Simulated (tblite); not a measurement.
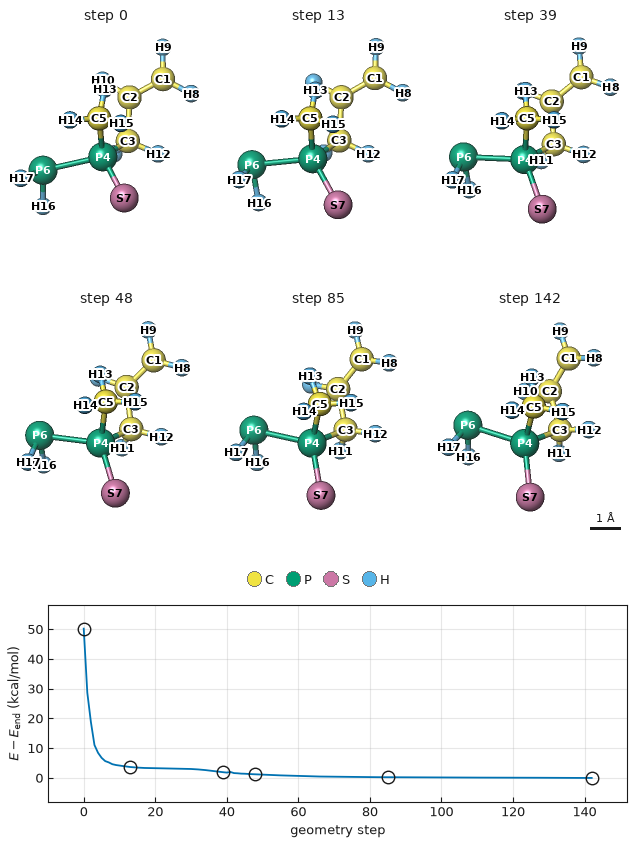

Frames of a relaxation of C$_{4}$H$_{10}$P$_{2}$S, marked on the history of the run. Style: ball-and-stick. Shown from a free direction.

Theory: GFN2-xTB geometry optimisation, gas phase in tblite. 

> Describe the path.

Over 142 geometry steps the energy falls by 50.2 kcal/mol. The atom that moves furthest after the best rigid fit is H10 (1.30 Å). Largest moves by element: H 1.30 Å, P 0.97 Å, S 0.83 Å, C 0.64 Å. Some distances before and after: P4–S7 1.740 → 1.949 Å, C3–P4 1.797 → 1.862 Å, P6–H16 1.457 → 1.394 Å, C3–H12 1.126 → 1.094 Å. Among the angles between lasting bonds that change: P4–P6–H16 108.9° → 90.5°, P4–P6–H17 107.6° → 90.4°, H16–P6–H17 106.3° → 92.0°. Among other motions, groups turn about C3–P4 by about 50°, P4–C5 by about 35°. From step 0 to 13: H16 moves most (0.27 Å), energy −46.5 kcal/mol. From step 13 to 39: H16 moves most (0.53 Å), energy −1.75 kcal/mol. From step 39 to 48: H16 moves most (0.31 Å), energy −0.71 kcal/mol. From step 48 to 85: H14 moves most (0.39 Å), energy −0.99 kcal/mol. From step 85 to 142: H15 moves most (0.40 Å), energy −0.23 kcal/mol.

```tsv
step	E − E(0), kcal/mol
0	0.00
1	-21.53
2	-31.36
3	-39.13
4	-41.74
5	-43.44
6	-44.53
7	-44.97
8	-45.57
9	-45.85
10	-46.04
17	-46.84
24	-47.02
31	-47.25
38	-48.15
45	-48.78
52	-49.21
59	-49.48
66	-49.72
73	-49.85
79	-49.92
86	-49.98
93	-50.03
100	-50.06
107	-50.07
114	-50.09
121	-50.09
128	-50.14
135	-50.18
142	-50.20
```

Cost: the GFN2-xTB geometry optimisation behind this (17 atoms in its input) needed 1.2 s of wall time on one thread of Arm Neoverse V1, with a peak memory of 0.18 GiB. The host was shared with other jobs.
